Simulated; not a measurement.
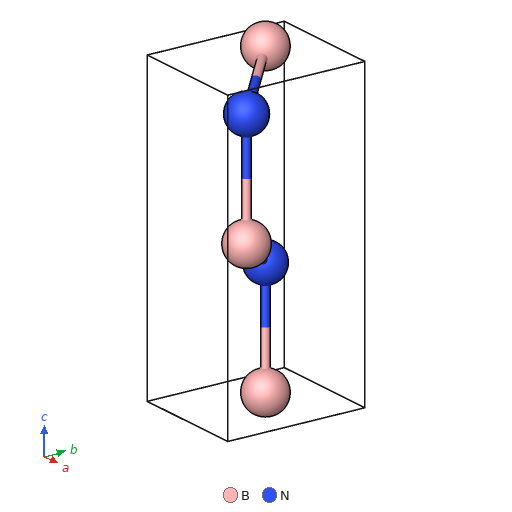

System: BN, space group P6_3mc (No. 186) (cell built by us, not taken from a database). The picture shows the cell.

The given structure:
```
CELL_PARAMETERS angstrom
2.54395 0.00000 0.00000
-1.27197 2.20313 0.00000
0.00000 0.00000 4.08158
ATOMIC_POSITIONS crystal
B 0.33333 0.66667 0.99991
B 0.66667 0.33333 0.49991
N 0.33333 0.66667 0.37509
N 0.66667 0.33333 0.87509
```

Calculation: Born effective charges by linear response at the zone centre, in units of the proton charge, Cartesian axes of the given cell; DFT, r2SCAN, plane waves, PAW. Level: r2SCAN, no spin polarisation.

periodic directions 3; potentials PAW; wave cutoff 500 eV; k mesh 9×9×6.

Describe the result: the mean Born effective charge of each atom. The cases: B 1; B 2; N 1; N 2.

All are equal in size, 1.95 e, and the charges add up to 0.00 e. The diagonal components of each atom differ by at most 0.07 e.

```
atom  mean Born effective charge (e)  Born charge xx (e)  Born charge zz (e)
 B 1                           1.946               1.924                1.99
 B 2                           1.946               1.924                1.99
 N 1                          -1.946              -1.924               -1.99
 N 2                          -1.946              -1.924               -1.99
```

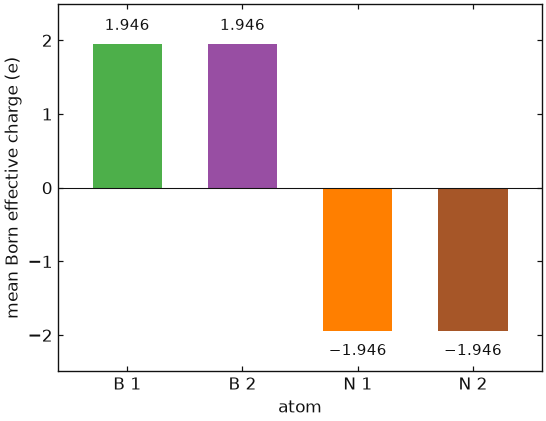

The run behind this (4 atoms in its input) took 28 s of wall time on 2 threads of AMD EPYC 7R13 (Zen 3), with a peak memory of 0.82 GiB. Launch command: `dft run input.yaml --threads 2 --pin off --max-ram 20275MiB --backend cpu --events-out ev --progress --plain --runs-dir out`. The host was shared, so the time is rough. The program was a development build.
